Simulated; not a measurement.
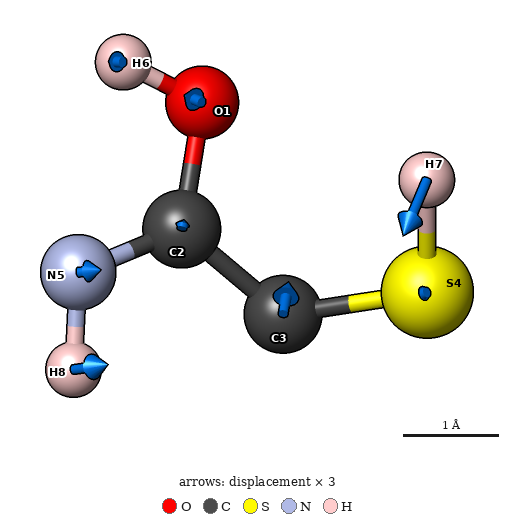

A relaxation of C$_{2}$H$_{3}$NOS. The starting structure is drawn; blue arrows show the displacements, magnified 3 times. The two geometries are superimposed by the best rigid fit.

A ball-and-stick model, seen face on.

The start comes from PBE-D4/def2-SVP.

Level of theory: RKS PBE0-D4/def2-TZVP. Settings: force threshold 0.005 eV/Å; at most 150 steps.

Question: Atoms of which element are displaced furthest, and by how much?

Answer: Hydrogen: up to 0.26 Å, against 0.17 Å for carbon.

Question: What happened in the run?

Answer: The largest move after the best rigid fit is that of H7, 0.26 Å. By element the largest moves are H 0.26 Å, C 0.17 Å, O 0.11 Å, N 0.10 Å, S 0.05 Å. Near-neighbour distances that change, for instance: S4–H7 1.412 → 1.377 Å, C3–S4 1.645 → 1.618 Å, C2–N5 1.292 → 1.269 Å, N5–H8 1.032 → 1.016 Å. Bond angles that change, for instance: O1–C2–C3 118.0° → 115.7°. After 13 accepted moves (14 points after the start) the energy has fallen by 1.41 kcal/mol. The largest force component goes from 0.88 to 0.0038 eV/Å. The line search rejected the trial step at point 11 of the run, counted from 0.

Cost: the PBE0-D4/def2-TZVP relaxation behind this (8 atoms in its input) took 73 s of wall time on 2 threads of Arm Neoverse V1. The command was `dft run in.yaml --threads 2 --pin off --events-out ev --progress --plain --max-ram 4352MiB`. The host was shared with other jobs. The program was a development build.
